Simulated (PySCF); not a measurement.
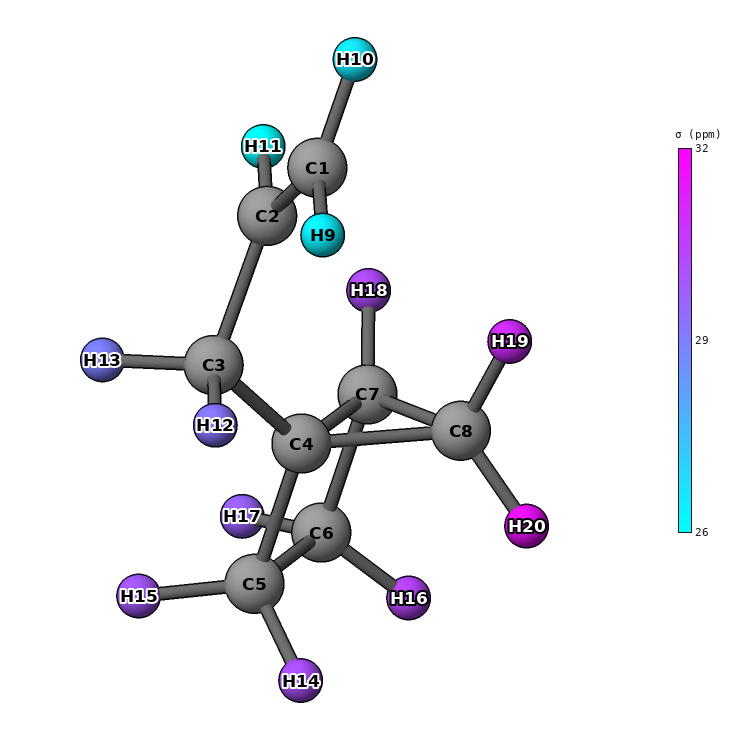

Atoms are coloured by their isotropic NMR shieldings (H only, the others grey). Geometry: an end point of a reaction path computed with GFN2-xTB. Method: GIAO PBE0/pcSseg-1 NMR shielding, non-relativistic, gas phase (PySCF 2.14.0).

List the isotropic NMR shieldings of the H atoms.

| atom | σ (ppm) |
| --- | --- |
| H9 | 26.33 |
| H10 | 26.47 |
| H11 | 26.05 |
| H12 | 29.19 |
| H13 | 28.98 |
| H14 | 30.09 |
| H15 | 29.91 |
| H16 | 30.38 |
| H17 | 29.65 |
| H18 | 30.18 |
| H19 | 30.93 |
| H20 | 31.62 |

Time and hardware: the PBE0/pcSseg-1 NMR shielding run behind this (20 atoms in its input) took 41 s of wall time on one thread of Intel Xeon Platinum 8259CL, with a peak memory of 0.9 GiB. The host was shared, so the time is rough.
